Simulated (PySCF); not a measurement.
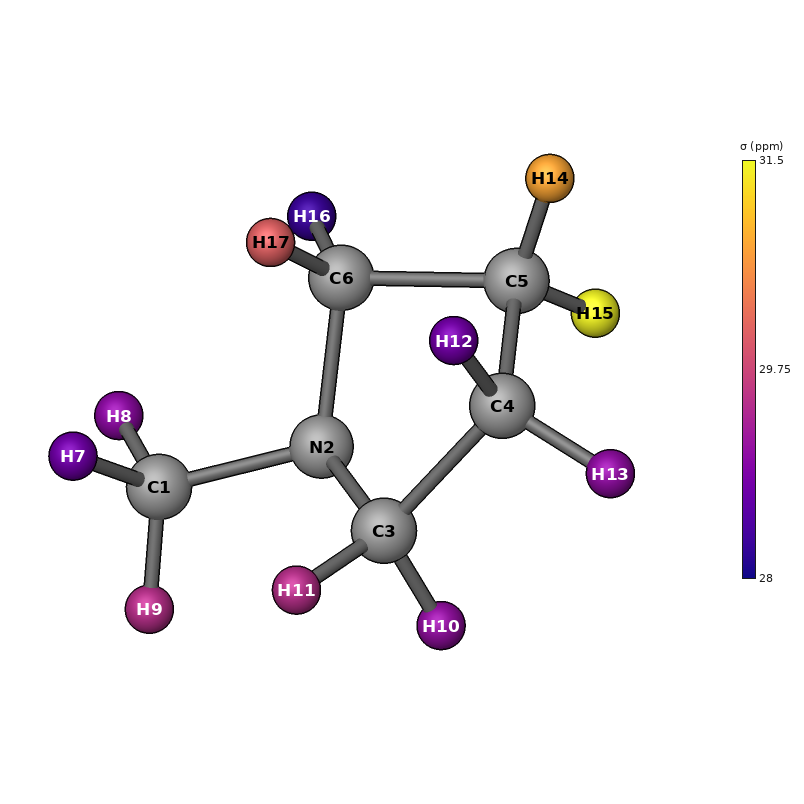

Atoms are coloured by their isotropic NMR shieldings (H only, the others grey). Geometry: a frame of a GFN2-xTB molecular-dynamics simulation, not a minimum. Level of theory: GIAO PBE0/pcSseg-1 NMR shielding, non-relativistic, gas phase (PySCF 2.14.0).

Which H atom is the most shielded (lowest chemical shift)?

Answer. H15 (31.45 ppm).

Which H atom is the least shielded (highest chemical shift)?

Answer. H16 (28.29 ppm).

How wide is the range of H shifts?

Answer. 3.16 ppm.

Give the isotropic NMR shieldings of the H atoms atom by atom.

```json
{"atom": "H7", "σ (ppm)": "28.76"}
{"atom": "H8", "σ (ppm)": "29.03"}
{"atom": "H9", "σ (ppm)": "29.49"}
{"atom": "H10", "σ (ppm)": "29.09"}
{"atom": "H11", "σ (ppm)": "29.48"}
{"atom": "H12", "σ (ppm)": "28.78"}
{"atom": "H13", "σ (ppm)": "29.05"}
{"atom": "H14", "σ (ppm)": "30.80"}
{"atom": "H15", "σ (ppm)": "31.45"}
{"atom": "H16", "σ (ppm)": "28.29"}
{"atom": "H17", "σ (ppm)": "30.07"}
```

Timing: the PBE0/pcSseg-1 NMR shielding run behind this (17 atoms in its input) took 54 s on one thread (processor not recorded).
